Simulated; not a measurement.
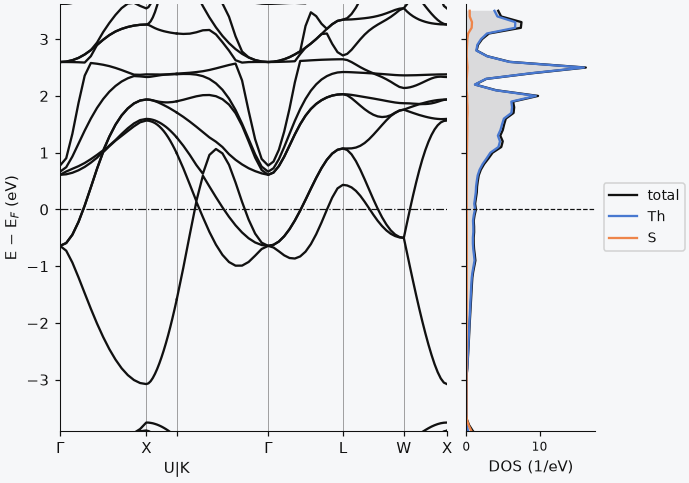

Write a caption that states what the plot shows.

Band structure and density of states of ThS, space group Fm-3m, 2 atoms in the cell, rocksalt type. Level of theory: DFT PBEsol, scalar-relativistic, plane waves, PAW, no spin polarisation, 10×10×10 k mesh, 420 eV cutoff. Energies are counted from the Fermi level. The partial curves are projected on Löwdin-orthogonalised atomic shells.

A metal: 3 bands cross the Fermi level along this path. The last band that the electron count would fill rises to 0.43 eV above the Fermi level at L, leaving holes there, and the next band dips to 0.64 eV below it at Γ, holding electrons: an overlap of 1.07 eV. Bands cross the Fermi level on Γ–X, K–Γ, Γ–L, L–W and W–X, and not on X–U. At W the nearest levels lie 0.50 eV below and 1.76 eV above the Fermi level.

Spin-orbit coupling is left out, which matters for Th.

Cost: a run of the PBEsol single point behind this (2 atoms in its input) needed 4.1 s of wall time on 4 threads (processor not recorded). Command: `dft run input.yaml --threads 4 --pin off --max-ram 4096MiB --backend cpu --events-out ev --progress --plain --runs-dir out`. The program was a development build.
